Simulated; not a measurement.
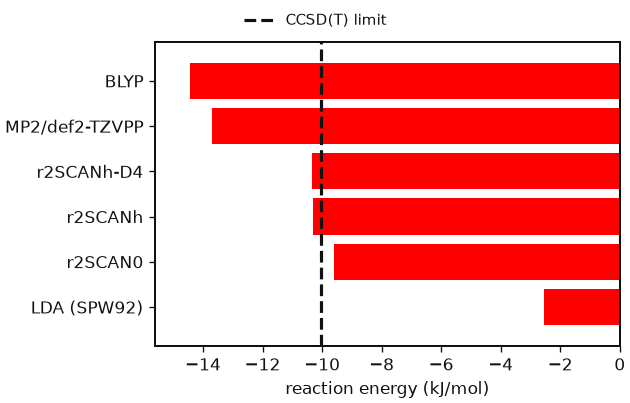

Electronic reaction energy of C₃H₁₀N₂ (CNC(C)N) + SiAsNH₆ ([SiH3]N[AsH2]) → CH₈AsNSi (C[AsH]N[SiH3]) + C₂H₈N₂ (CNCN) (SMILES in brackets) at several levels (functionals in def2-TZVPP unless a basis is named), isolated molecules at PBE0-D4 triple-zeta geometries, minima by their frequencies, no zero-point or thermal terms. The line is frozen-core CCSD(T) at the basis limit (MP2 extrapolated from triple and quadruple zeta, plus CCSD(T) less MP2 in a smaller set). No dispersion term is added to BLYP, r2SCANh and r2SCAN0. The distance of MP2/def2-TZVPP to the limit includes basis error.

Q: What do zero-point energy and temperature add?

A: Zero-point change 5.2 kJ/mol; at 298.15 K and 1 bar the CCSD(T) limit plus thermal terms gives an enthalpy of reaction of −4.6 and a free energy of −5.6 kJ/mol (harmonic PBE0-D4 modes, ideal gas).

Q: Which level comes closest to the line (CCSD(T) limit), and which misses most?

A: Closest r2SCANh (−10.3 kJ/mol) and r2SCANh-D4 (−10.3 kJ/mol), against −10.0 kJ/mol; farthest LDA (SPW92) (−2.5 kJ/mol).

Note: no scalar relativity up to krypton; outer-core shells are correlated without core-valence functions, which makes the correlated values less sure; one conformer of each flexible molecule.
